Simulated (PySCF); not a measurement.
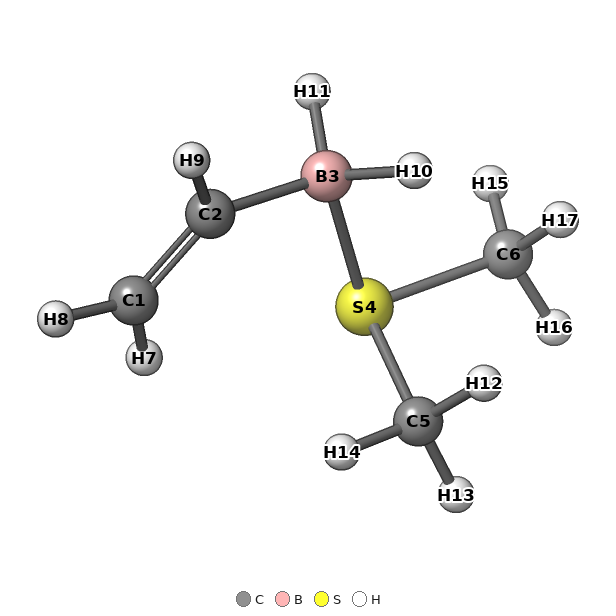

The geometry was computed by an optimisation with GFN2-xTB. No frequency run is at hand to confirm it as a minimum. Properties computed with B3LYP/pcJ-1 indirect spin-spin coupling, non-relativistic, gas phase (PySCF 2.14.0). Isotopes: 11B, 13C, 1H, 33S.

Give the spin–spin coupling constants of these pairs, with the number of bonds between them: C2/B3, B3/H10, C1/B3, B3/C6, B3/H9, B3/H7, B3/H8, B3/H12, B3/H16.

```tsv
pair	bonds apart	J (Hz)
C2, B3	1	60.4
B3, H10	1	117.4
C1, B3	2	−1.3
B3, C6	2	0.7
B3, H9	2	7.7
B3, H7	3	7.0
B3, H8	3	9.8
B3, H12	3	1.6
B3, H16	3	2.9
```

The geometry is semi-empirical. Around B such bond lengths and angles can be off by a tenth of an ångström or more and by several degrees, and values that hang on the shape move with them.

Time and hardware: the B3LYP/pcJ-1 indirect spin-spin coupling run behind this (17 atoms in its input) needed 2 min (wall time) on one thread of AMD EPYC, with a peak memory of 1.1 GiB. The host was shared with other jobs, which can slow a run.
